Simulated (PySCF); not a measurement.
**C6H4N2Se: NMR shielding calculation**

- system: C6H4N2Se
- method: GIAO PBE0/pcSseg-1 NMR shielding, non-relativistic, gas phase (PySCF 2.14.0)

The geometry comes from this level: GFN2-xTB, MD frame at 425 fs, 300 K. It belongs to a series of runs on one base structure; here: MD frame at 425 fs, 300 K. Figures and captions count atoms from 1; the log counts them from 0 in places.

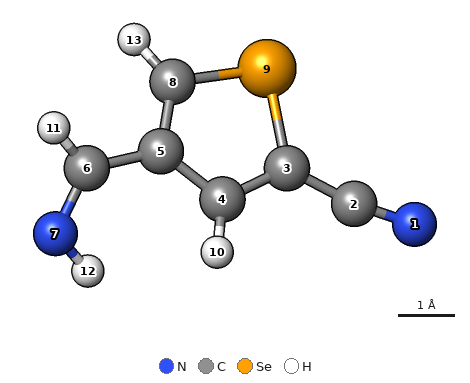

The structure (ball-and-stick view, seen at a tilt; atoms are numbered from 1 in the order of the input). Bond lengths as drawn: C–C 1.38 to 1.46 Å, C–H 1.05 to 1.08 Å, C–N 1.16 to 1.30 Å, C–Se 1.85 to 1.92 Å and H–N 1.05 Å.

**Key numbers**

```csv
quantity,value
outcome,converged
total energy,−2741.052062 hartree
HOMO,−7.59 eV
LUMO,−2.54 eV
dipole moment,3.63 D
"isotropic shielding, N",−130.0 to −85.9 ppm
"isotropic shielding, C",7.8 to 64.9 ppm
"isotropic shielding, Se",901.9 ppm
"isotropic shielding, H",20.2 to 24.1 ppm
hardware,"1 CPU thread, shared host"
wall time,51 s
peak memory,0.94 GiB
```

**Notes**

Spin–orbit coupling is left out, which matters for the heavy atoms.

**Input file**
```
{"job": {"kind": "nmr", "xc": "PBE0", "basis": "pcSseg-1", "pop": false}, "charge": 0, "multiplicity": 1}
N      3.633500     0.713000     0.895100
C      2.502100     0.514000     0.702900
C      1.133600     0.491800     0.478100
C      0.272800    -0.586100     0.610600
C     -1.075300    -0.351100     0.285000
C     -2.191700    -1.283500     0.327500
N     -2.096000    -2.575200     0.212100
C     -1.297400     0.895300    -0.258300
Se     0.215400     1.957600    -0.350200
H      0.457400    -1.511000     1.138500
H     -3.173900    -0.966600     0.504300
H     -1.117100    -2.840300    -0.060800
H     -2.135000     1.263400    -0.769500
```

The first line tells a small driver script what to run in PySCF; the rest is the geometry in Å.

Launch command:
```bash
OMP_NUM_THREADS=1 python <driver script> task.json out
```

**What the program printed**
```
coarse grid: 58544 points
cycle   1  E = -2740.9643135667  dE =  6.169e-01  |g| = 8.673e-01  |ddm| = 4.103e+00
cycle   2  E = -2740.7169531636  dE =  2.474e-01  |g| = 1.255e+00  |ddm| = 2.010e+00
cycle   3  E = -2741.0122366292  dE = -2.953e-01  |g| = 4.282e-01  |ddm| = 1.652e+00
cycle   4  E = -2741.0484720871  dE = -3.624e-02  |g| = 1.284e-01  |ddm| = 3.789e-01
cycle   5  E = -2741.0514274833  dE = -2.955e-03  |g| = 4.751e-02  |ddm| = 1.692e-01
cycle   6  E = -2741.0520031277  dE = -5.756e-04  |g| = 1.235e-02  |ddm| = 5.601e-02
cycle   7  E = -2741.0520315620  dE = -2.843e-05  |g| = 4.997e-03  |ddm| = 1.661e-02
cycle   8  E = -2741.0520378956  dE = -6.334e-06  |g| = 1.868e-03  |ddm| = 6.815e-03
final grid: 123800 points
cycle   9  E = -2741.0520578520  dE =  2.773e-06  |g| = 3.759e-03  |ddm| = 5.268e-03
cycle  10  E = -2741.0520438271  dE =  1.402e-05  |g| = 8.214e-03  |ddm| = 1.137e-02
cycle  11  E = -2741.0520614385  dE = -1.761e-05  |g| = 7.539e-04  |ddm| = 7.983e-03
cycle  12  E = -2741.0520615677  dE = -1.293e-07  |g| = 1.164e-04  |ddm| = 7.091e-04
cycle  13  E = -2741.0520615711  dE = -3.341e-09  |g| = 2.722e-05  |ddm| = 1.312e-04
cycle  14  E = -2741.0520615712  dE = -1.382e-10  |g| = 1.088e-05  |ddm| = 3.547e-05
```

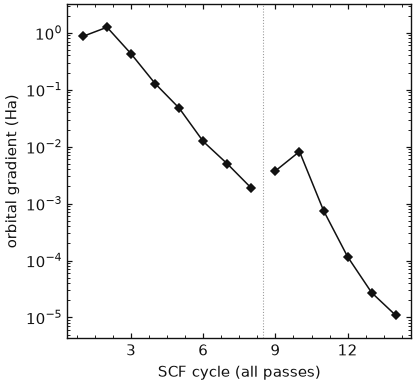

Convergence of the self-consistent field: orbital gradient against the SCF cycle. The dotted line marks the change from a coarse to the final integration grid. The first 8 cycles use a coarse grid, the final grid takes over at cycle 9, and the field converges after 14 cycles in all.

```
converged SCF energy = -2741.0520615712

GIAO shielding tensors (ppm)
atom      isotropic    diamagn.    paramagn.     s11        s22        s33       span
  0 N      -85.911     339.351    -425.262   -248.192   -181.819    172.279    420.471
  1 C       64.855     255.557    -190.702    -54.826    -49.206    298.597    353.423
  2 C       50.941     258.495    -207.554    -36.572     55.230    134.164    170.735
  3 C       45.356     248.180    -202.823    -37.450     25.333    148.186    185.636
  4 C       38.650     260.715    -222.065    -28.953     19.527    125.374    154.327
  5 C        7.781     243.566    -235.785   -120.975     20.829    123.487    244.462
  6 N     -130.014     326.058    -456.072   -467.309   -143.274    220.542    687.852
  7 C       28.855     256.166    -227.311    -69.025     14.138    141.452    210.477
  8 Se     901.866    2995.032   -2093.166    430.660   1054.607   1220.329    789.669
  9 H       24.067      31.555      -7.488     20.911     23.835     27.453      6.542
 10 H       23.054      27.352      -4.298     20.130     21.703     27.329      7.199
 11 H       20.242      34.912     -14.670      9.392     23.142     28.192     18.800
 12 H       24.013      32.878      -8.865     20.907     21.840     29.291      8.384
```

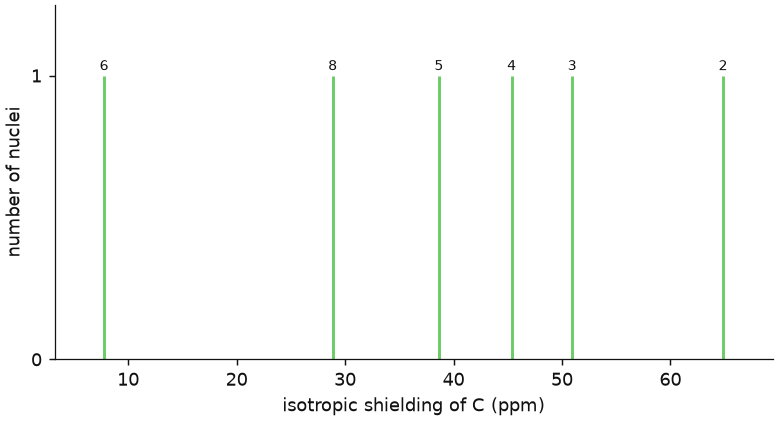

Isotropic shieldings of the carbon nuclei in this fixed geometry, labelled by atom number; shielding grows to the right, so chemical shift grows to the left. The least shielded is C6 (7.8 ppm), the most shielded C2 (64.9 ppm).

Hardware: one thread of AMD EPYC. The machine was shared with other jobs.
